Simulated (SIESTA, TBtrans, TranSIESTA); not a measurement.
**Transport through Ag chain with one bond drawn out by 0.3 Å, first of a series**

How does the conductance change along a series of junctions, the first being Ag chain with one bond drawn out by 0.3 Å? The current runs along the third cell vector; the first and last atoms are layers of the leads.

Calculated with SIESTA 5.4.2, TranSIESTA 5.4.2 and TBtrans 5.4.2; PBEsol, numerical atomic orbitals (DZP), PseudoDojo norm-conserving files converted to PSML; Green functions with half-infinite leads, in the first sound run; inputs show where later runs differ.

### 1. Starting point

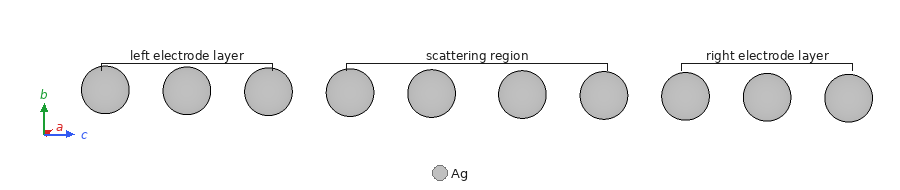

The cell as given, from the side, with the c axis across the page (silver light grey).

The cell holds 10 atoms: 10 Ag. Its edges and angles: a = 9.000 Å, b = 9.000 Å, c = 26.900 Å, α = 90.0°, β = 90.0°, γ = 90.0°. Regions: left electrode layer, 3 atoms (3 Ag); scattering region, 4 atoms (4 Ag); right electrode layer, 3 atoms (3 Ag). Vacuum lies along a and b. The structure's axis is c.

Coordinates:

```cif
data_structure
_symmetry_space_group_name_H-M 'P 1'
_symmetry_Int_Tables_number 1
_cell_length_a 9.0000
_cell_length_b 9.0000
_cell_length_c 26.9000
_cell_angle_alpha 90.000
_cell_angle_beta 90.000
_cell_angle_gamma 90.000
_cell_volume 2178.90
loop_
_atom_site_label
_atom_site_type_symbol
_atom_site_fract_x
_atom_site_fract_y
_atom_site_fract_z
_atom_site_occupancy
Ag1 Ag 0.50000 0.50000 0.04944 1
Ag2 Ag 0.50000 0.50000 0.14833 1
Ag3 Ag 0.50000 0.50000 0.24721 1
Ag4 Ag 0.50000 0.50000 0.34610 1
Ag5 Ag 0.50000 0.50000 0.44498 1
Ag6 Ag 0.50000 0.50000 0.55502 1
Ag7 Ag 0.50000 0.50000 0.65390 1
Ag8 Ag 0.50000 0.50000 0.75279 1
Ag9 Ag 0.50000 0.50000 0.85167 1
Ag10 Ag 0.50000 0.50000 0.95056 1
```

### 2. The electrode

The half-infinite leads enter through self-energies, which come from the Hamiltonian of one bulk principal layer. This run also gives the lead's Fermi level, to which the junction is matched.

Input file ELEC.fdf:

```
SystemLabel ELEC
NumberOfAtoms 3
NumberOfSpecies 1
%block ChemicalSpeciesLabel
  1 47 Ag
%endblock ChemicalSpeciesLabel
LatticeConstant 1.0 Ang
%block LatticeVectors
  9.000000 0.000000 0.000000
  0.000000 9.000000 0.000000
  0.000000 0.000000 7.980000
%endblock LatticeVectors
AtomicCoordinatesFormat Ang
%block AtomicCoordinatesAndAtomicSpecies
  4.500000 4.500000 1.330000 1
  4.500000 4.500000 3.990000 1
  4.500000 4.500000 6.650000 1
%endblock AtomicCoordinatesAndAtomicSpecies
XC.Functional GGA
XC.Authors PBEsol
PAO.BasisSize DZP
PAO.EnergyShift 0.01 Ry
PAO.SplitNorm 0.15
Mesh.Cutoff 300 Ry
ElectronicTemperature 300 K
Spin non-polarized
MaxSCFIterations 200
SCF.MustConverge true
SCF.DM.Tolerance 0.0001
SCF.H.Tolerance 0.001 eV
SCF.Mixer.Method Pulay
SCF.Mixer.Weight 0.1
SCF.Mixer.History 10
WriteMullikenPop 1
%block kgrid.MonkhorstPack
  1 0 0 0.0
  0 1 0 0.0
  0 0 38 0.0
%endblock kgrid.MonkhorstPack
Diag.ParallelOverK true
TS.HS.Save true
TS.DE.Save true
```

The run is started by

```sh
$ OMP_NUM_THREADS=1 mpirun -n 4 siesta ELEC.fdf > s0.lead.out
```

Output:

```text
[set-up: chosen lines alone; mixer, timer, moment and ruler lines and repeats of a warning are left out throughout]
                           *  WELCOME TO SIESTA  *
reinit: Reading from file ELEC.fdf
reinit: System Label: ELEC
Semicore shell(s) with  8 electrons included in the valence for Ag
%block PAO.Basis                 # Define Basis set
# WARNING: This information might be incomplete!
Ag                    5                    # Species label, number of l-shells
 n=4   0   1                         # n, l, Nzeta
   2.481
   1.000
 n=5   0   2                         # n, l, Nzeta
   6.830      5.002
   1.000      1.000
 n=4   1   1                         # n, l, Nzeta
   2.799
   1.000
 n=5   1   1                         # n, l, Nzeta
   6.830
   1.000
 n=4   2   2                         # n, l, Nzeta
   4.369      2.861
   1.000      1.000
%endblock PAO.Basis
siesta: System type = chain
initatomlists: Number of atoms, orbitals, and projectors:      3    57    54
redata: Spin configuration                          = none
redata: Mesh Cutoff                                 =   300.0000 Ry
redata: Max. number of SCF Iter                     =      200
Total number of electrons:    57.000000
siesta: k-grid: Number of k-points = 20
Attempting to read DM from file... Failed...
InitMesh: MESH = 96 x 96 x 90 = 829440
InitMesh: Mesh cutoff (required, used) =   300.000   314.456 Ry
[...]
iscf     Eharris(eV)        E_KS(eV)     FreeEng(eV)     dDmax    Ef(eV) dHmax(eV)
   scf:    1   -12593.266341   -12619.487357   -12619.507991  1.522172 -2.165282 16.123970
   scf:    2   -12637.352322   -12629.573998   -12629.585729  0.745460 -3.251182  8.872646
   scf:    3   -12635.005618   -12632.725336   -12632.728010  0.322718 -3.798019  3.498393
   scf:    4   -12633.493068   -12633.238449   -12633.241013  0.163616 -4.125556  0.306703
   scf:    5   -12633.243353   -12633.241512   -12633.244077  0.013913 -4.188731  0.049570
   scf:    6   -12633.241601   -12633.241559   -12633.244129  0.001903 -4.216260  0.039647
   scf:    7   -12633.241656   -12633.241618   -12633.244187  0.001621 -4.223038  0.007843
   scf:    8   -12633.241622   -12633.241621   -12633.244190  0.000472 -4.223758  0.001630
mix: Pulay -- inversion failed, > SVD [rank/size] 5 / 7
   scf:    9   -12633.241621   -12633.241621   -12633.244190  0.000013 -4.223725  0.001368
   scf:   10   -12633.241621   -12633.241621   -12633.244190  0.000008 -4.223701  0.001207
   scf:   11   -12633.241621   -12633.241621   -12633.244190  0.000007 -4.223681  0.001065
   scf:   12   -12633.241621   -12633.241621   -12633.244190  0.000003 -4.223674  0.001003
   scf:   13   -12633.241621   -12633.241621   -12633.244190  0.000046 -4.223520  0.000046
SCF Convergence by DM+H criterion
max |DM_out - DM_in|         :     0.0000464372
max |H_out - H_in|      (eV) :     0.0000456553
SCF cycle converged after 13 iterations
[...]
siesta: E_KS(eV) =           -12633.2416
[...]
Max    0.000000    constrained
[...]
siesta: Final energy (eV):
siesta:  Band Struct. =   -1812.469258
siesta:       Kinetic =    4354.862969
siesta:       Hartree =    9391.913789
siesta:         Edftu =       0.000000
siesta:       Eso     =       0.000000
siesta:    Ext. field =       0.000000
siesta:         Exch. =   -1767.503682
siesta:         Corr. =    -110.170403
siesta:     Bulk bias =       0.000000
siesta:   Exch.-corr. =   -1877.674085
siesta:  Ion-electron =  -23373.083529
siesta:       Ion-ion =   -1129.260765
siesta:       Ekinion =       0.000000
siesta: D3 dispersion =       0.000000
siesta:         Total =  -12633.241621
siesta:         Fermi =      -4.223520
[...]
WARNING: BASIS_ENTHALPY and BASIS_HARRIS_ENTHALPY files are deprecated. They will be removed in future releases.
[...]
Mulliken Atomic Populations:
Atom #   charge [q] valence [e]  Species
     1     0.000000   19.000000  Ag
     2     0.000000   19.000000  Ag
     3    -0.000000   19.000000  Ag
--------------------
 Total     0.000000
[...]
Job completed
Job completed
```

Wall time 3.8 s (4 MPI ranks of Arm Neoverse V1, shared host); peak memory 0.7 GiB.

Numbers from this step:

```
free energy                                    : -12633.2442 eV
Fermi energy                                   : -4.224 eV
orbitals                                       : 57
largest coupling past the next principal layer : 0 eV
```

SIESTA lists orbital radii in bohr. The longest on the lead's atoms, 6.83 bohr, is 3.61 Å, so two such orbitals overlap up to 7.23 Å; the nearest atoms of layers two apart are 10.64 Å apart. The projectors of the pseudopotentials let the Hamiltonian reach a little farther than the overlap.

The open system couples each principal layer to its neighbours alone. The stored Hamiltonian has no element past the next layer.

### 3. Self-consistent junction, 0 V, case stretch 0.3 Å

This step: PBEsol, numerical atomic orbitals (DZP), PseudoDojo norm-conserving files converted to PSML; open system by non-equilibrium Green functions (TranSIESTA 5.4.2).

The scattering region is made self-consistent with the leads attached; the density comes from a contour in the complex plane, and the charge is free to flow in or out.

Input file DEV.fdf:

```
SystemLabel DEV
NumberOfAtoms 10
NumberOfSpecies 1
%block ChemicalSpeciesLabel
  1 47 Ag
%endblock ChemicalSpeciesLabel
LatticeConstant 1.0 Ang
%block LatticeVectors
  9.000000 0.000000 0.000000
  0.000000 9.000000 0.000000
  0.000000 0.000000 26.900000
%endblock LatticeVectors
AtomicCoordinatesFormat Ang
%block AtomicCoordinatesAndAtomicSpecies
  4.500000 4.500000 1.330000 1
  4.500000 4.500000 3.990000 1
  4.500000 4.500000 6.650000 1
  4.500000 4.500000 9.310000 1
  4.500000 4.500000 11.970000 1
  4.500000 4.500000 14.930000 1
  4.500000 4.500000 17.590000 1
  4.500000 4.500000 20.250000 1
  4.500000 4.500000 22.910000 1
  4.500000 4.500000 25.570000 1
%endblock AtomicCoordinatesAndAtomicSpecies
XC.Functional GGA
XC.Authors PBEsol
PAO.BasisSize DZP
PAO.EnergyShift 0.01 Ry
PAO.SplitNorm 0.15
Mesh.Cutoff 300 Ry
ElectronicTemperature 300 K
Spin non-polarized
MaxSCFIterations 200
SCF.MustConverge true
SCF.DM.Tolerance 0.002
SCF.H.Tolerance 0.03 eV
TS.SCF.DM.Tolerance 0.0001
TS.SCF.H.Tolerance 2.205e-04 Ry
SCF.Mixer.Method Pulay
SCF.Mixer.Weight 0.1
SCF.Mixer.History 10
WriteMullikenPop 1
%block kgrid.MonkhorstPack
  1 0 0 0.0
  0 1 0 0.0
  0 0 6 0.0
%endblock kgrid.MonkhorstPack
%block TS.Elecs
  Left
  Right
%endblock TS.Elecs
%block TS.Elec.Left
  HS ELEC.TSHS
  DM-init bulk
  chemical-potential Left
  semi-inf-direction -A3
  electrode-position 1
  bulk true
  Eta 0.0001 eV
  Out-of-core true
  tbt.Out-of-core false
%endblock TS.Elec.Left
%block TS.Elec.Right
  HS ELEC.TSHS
  DM-init bulk
  chemical-potential Right
  semi-inf-direction +A3
  electrode-position end -1
  bulk true
  Eta 0.0001 eV
  Out-of-core true
  tbt.Out-of-core false
%endblock TS.Elec.Right
%block TS.ChemPots
  Left
  Right
%endblock TS.ChemPots
%block TS.ChemPot.Left
  mu V/2
  contour.eq
    begin
      C-Left
      T-Left
    end
%endblock TS.ChemPot.Left
%block TS.Contour.C-Left
  part circle
  from -110.0 eV + V/2 to -10 kT + V/2
  points 40
  method g-legendre
%endblock TS.Contour.C-Left
%block TS.Contour.T-Left
  part tail
  from prev to inf
  points 10
  method g-fermi
%endblock TS.Contour.T-Left
%block TS.ChemPot.Right
  mu -V/2
  contour.eq
    begin
      C-Right
      T-Right
    end
%endblock TS.ChemPot.Right
%block TS.Contour.C-Right
  part circle
  from -110.0 eV - V/2 to -10 kT - V/2
  points 40
  method g-legendre
%endblock TS.Contour.C-Right
%block TS.Contour.T-Right
  part tail
  from prev to inf
  points 10
  method g-fermi
%endblock TS.Contour.T-Right
TS.Elecs.Neglect.Principal true
TS.Contours.Eq.Pole 2.5 eV
%block TS.Contours.nEq
  neq
%endblock TS.Contours.nEq
%block TS.Contour.nEq.neq
  part line
  from -|V|/2 - 5 kT to |V|/2 + 5 kT
  delta 0.02 eV
  method mid-rule
%endblock TS.Contour.nEq.neq
SaveElectrostaticPotential true
DM.UseSaveDM true
SolutionMethod transiesta
TS.Voltage 0 eV
TS.SCF.dQ.Converge false
TS.Contours.nEq.Eta 0.005 eV
```

The run is started by

```sh
$ OMP_NUM_THREADS=1 mpirun -n 4 siesta DEV.fdf > s0.scf0.out
```

Output:

```text
[set-up: chosen lines alone; mixer, timer, moment and ruler lines and repeats of a warning are left out throughout]
                           *  WELCOME TO SIESTA  *
reinit: Reading from file DEV.fdf
reinit: System Label: DEV
Semicore shell(s) with  8 electrons included in the valence for Ag
# WARNING: This information might be incomplete!
siesta: System type = chain
initatomlists: Number of atoms, orbitals, and projectors:     10   190   180
redata: Spin configuration                          = none
redata: Mesh Cutoff                                 =   300.0000 Ry
redata: Max. number of SCF Iter                     =      200
Total number of electrons:   190.000000
siesta: k-grid: Number of k-points = 4
ts: Voltage                                         =    0.0000 Volts
ts: Electronic temperature                          =  300.000000 K
ts: Solution method                                 =    BTD
ts:           >> Electrodes <<
ts: >> Left
ts:   Semi-infinite direction for electrode         = negative wrt. E3
ts:   Chemical shift                                =    0.000000 eV
ts:   Electronic temperature                        =  300.000000 K
ts:   Bulk H, S in electrode region                 =    T
ts: >> Right
ts:   Semi-infinite direction for electrode         = positive wrt. E3
ts:   Chemical shift                                =    0.000000 eV
ts:   Electronic temperature                        =  300.000000 K
ts:   Bulk H, S in electrode region                 =    T
ts:            >> Residual contour <<
ts:    Number of poles                              =   16
ts:          >> Equilibrium contour <<
 Left principal cell is perfect!
 Right principal cell is perfect!
Attempting to read DM, EDM from TSDE file... Failed...
Attempting to read DM from file... Failed...
transiesta: Initialization run using siesta
InitMesh: MESH = 96 x 96 x 288 = 2654208
InitMesh: Mesh cutoff (required, used) =   300.000   314.456 Ry
[...]
iscf     Eharris(eV)        E_KS(eV)     FreeEng(eV)     dDmax    Ef(eV) dHmax(eV)
   scf:    1   -41977.688641   -42064.515717   -42064.592628  1.522678 -2.188243 18.110542
   scf:    2   -42110.074263   -42094.526018   -42094.581477  0.982848 -2.987724 19.129412
   scf:    3   -42107.937419   -42102.417836   -42102.428404  0.244405 -3.417156  8.917354
   scf:    4   -42113.996723   -42109.215640   -42109.226711  0.300638 -3.970668  3.236765
   scf:    5   -42110.835572   -42110.109590   -42110.120829  0.073910 -4.117161  1.796274
   scf:    6   -42110.626618   -42110.463071   -42110.474455  0.079586 -4.248858  0.360638
   scf:    7   -42110.453030   -42110.463033   -42110.474384  0.016752 -4.234170  0.350270
   scf:    8   -42110.463642   -42110.466317   -42110.477771  0.016111 -4.302901  0.212163
   scf:    9   -42110.470166   -42110.469845   -42110.481289  0.009147 -4.306682  0.062039
   scf:   10   -42110.469550   -42110.469737   -42110.481173  0.001970 -4.310779  0.050625
   scf:   11   -42110.469943   -42110.469911   -42110.481335  0.002430 -4.313212  0.044158
   scf:   12   -42110.469929   -42110.469954   -42110.481380  0.001179 -4.316025  0.008541
SCF Convergence by DM+H criterion
max |DM_out - DM_in|         :     0.0011785527
max |H_out - H_in|      (eV) :     0.0085410336
SCF cycle converged after 12 iterations
[...]
*  WELCOME TO TRANSIESTA  *
[...]
transiesta: Initializing bulk DM in electrodes.
[...]
transiesta: Charge distribution, target =    190.00000
Total charge                  [Q]  :    189.98711
Device                        [D]  :     75.64600
Left                          [E1] :    56.63947
Left                 / device [C1] :     0.35082
Right                         [E2] :    56.63947
Right                / device [C2] :     0.35082
Other                         [O]  :      0.36053
Excess charge                [dQ]  : -1.28896E-02
ts-q:         D        E1        C1        E2        C2         dQ
ts-q:    75.636    56.639     0.354    56.639     0.354 -0.171E-01
[...]
iscf     Eharris(eV)        E_KS(eV)     FreeEng(eV)     dDmax    Ef(eV) dHmax(eV)
ts-scf:    1   -50464.292594   -50464.201315   -50464.201315  0.010504 -4.316025  0.078340
ts-q:    75.646    56.639     0.354    56.639     0.354 -0.613E-02
ts-scf:    2   -50464.309974   -50464.255175   -50464.255175  0.003453 -4.316025  0.018045
ts-q:    75.645    56.639     0.354    56.639     0.354 -0.756E-02
ts-scf:    3   -50464.230999   -50464.243163   -50464.243163  0.000347 -4.316025  0.015174
ts-q:    75.645    56.639     0.353    56.639     0.353 -0.830E-02
ts-scf:    4   -50464.220286   -50464.231768   -50464.231768  0.000731 -4.316025  0.010796
ts-q:    75.645    56.639     0.354    56.639     0.354 -0.779E-02
ts-scf:    5   -50464.241814   -50464.236768   -50464.236768  0.001074 -4.316025  0.003029
ts-q:    75.645    56.639     0.354    56.639     0.354 -0.772E-02
ts-scf:    6   -50464.245376   -50464.241069   -50464.241069  0.000406 -4.316025  0.000798
ts-q:    75.645    56.639     0.354    56.639     0.354 -0.754E-02
ts-scf:    7   -50464.242350   -50464.241701   -50464.241701  0.000102 -4.316025  0.001453
ts-q:    75.645    56.639     0.354    56.639     0.354 -0.820E-02
ts-scf:    8   -50464.234522   -50464.238146   -50464.238146  0.000167 -4.316025  0.002800
ts-q:    75.645    56.639     0.354    56.639     0.354 -0.772E-02
ts-scf:    9   -50464.243272   -50464.240684   -50464.240684  0.000122 -4.316025  0.000101
ts-q:    75.645    56.639     0.354    56.639     0.354 -0.770E-02
ts-scf:   10   -50464.240746   -50464.240714   -50464.240714  0.000006 -4.316025  0.000209
SCF Convergence by DM+H criterion
max |DM_out - DM_in|         :     0.0000061861
max |H_out - H_in|      (eV) :     0.0002091594
     Q(TS) - Q(dev)          :    -0.0077043960
SCF cycle converged after 10 iterations
[...]
siesta: E_KS(eV) =           -42110.5231
[...]
Max    0.268722    constrained
[...]
Max    0.268722    constrained
[...]
transiesta: Charge distribution, target =    190.00000
Total charge                  [Q]  :    189.99230
Device                        [D]  :     75.64501
Left                          [E1] :    56.63947
Left                 / device [C1] :     0.35391
Right                         [E2] :    56.63947
Right                / device [C2] :     0.35391
Other                         [O]  :      0.36053
Excess charge                [dQ]  : -7.70440E-03
[...]
siesta: Final energy (eV):
siesta:  Band Struct. =   -6055.855625
siesta:       Kinetic =   14517.947243
siesta:       Hartree =   31148.928895
siesta:         Edftu =       0.000000
siesta:       Eso     =       0.000000
siesta:    Ext. field =       0.000000
siesta:         Exch. =   -5891.612299
siesta:         Corr. =    -367.110378
siesta:     Bulk bias =       0.000000
siesta:   Exch.-corr. =   -6258.722677
siesta:  Ion-electron =  -77611.693102
siesta:       Ion-ion =   -3906.983458
siesta:       Ekinion =       0.000000
siesta: D3 dispersion =       0.000000
siesta:         Total =  -42110.523099
ts:         E-dN  =       0.000000
ts:     Band Stru =   -2421.275577
ts:       Kinetic =    5809.612815
ts:      Ion-elec =  -77257.076289
ts:         Total =  -50464.240714
siesta:         Fermi =      -4.316025
siesta: Atomic forces (eV/Ang):
siesta:      1    0.000000   -0.000000    0.010105
siesta:      2    0.000000    0.000000    0.001854
siesta:      3    0.000000   -0.000000   -0.010975
siesta:      4   -0.000000    0.000000    0.041097
siesta:      5    0.000000    0.000000    0.268722
siesta:      6   -0.000000   -0.000000   -0.268722
siesta:      7    0.000000   -0.000000   -0.041097
siesta:      8    0.000000    0.000000    0.010975
siesta:      9    0.000000    0.000000   -0.001854
siesta:     10   -0.000000   -0.000000   -0.010105
siesta: ----------------------------------------
siesta:    Tot    0.000000    0.000000   -0.000000
[...]
WARNING: BASIS_ENTHALPY and BASIS_HARRIS_ENTHALPY files are deprecated. They will be removed in future releases.
[...]
Mulliken Atomic Populations:
Atom #   charge [q] valence [e]  Species
     1     0.000000   19.000000  Ag
     2    -0.000031   19.000031  Ag
     3     0.003341   18.996659  Ag
     4    -0.016780   19.016780  Ag
     5     0.017322   18.982678  Ag
     6     0.017322   18.982678  Ag
     7    -0.016780   19.016780  Ag
     8     0.003341   18.996659  Ag
     9    -0.000031   19.000031  Ag
    10    -0.000000   19.000000  Ag
--------------------
 Total     0.007704
[...]
dhscf: Vacuum level (max, mean) =    0.049242    0.029573 eV
[...]
Job completed
Job completed
```

Elapsed: 17 s, on 4 MPI ranks; peak memory 0.95 GiB.

This step gave:

```yaml
orbitals: 190
excess_charge_of_the_open_region: -0.0077 e
```

The open region is not held to a fixed charge; it ends 0.0077 electron under neutrality, which is small.

(Continued in part 2 of 5.)

[Logs are printed without paths, hosts, clocks, repeated set-up lines and the standing remarks that a program may print on its own settings, such as how far it seeks lower states.]

[Hosts, paths, dates, database ids (printed as entryN), source tags and the programs' standing remarks are cut or masked in the printed files.]

[The hand estimate by Mott's formula is printed only where it lies within 25 % of the full integral.]
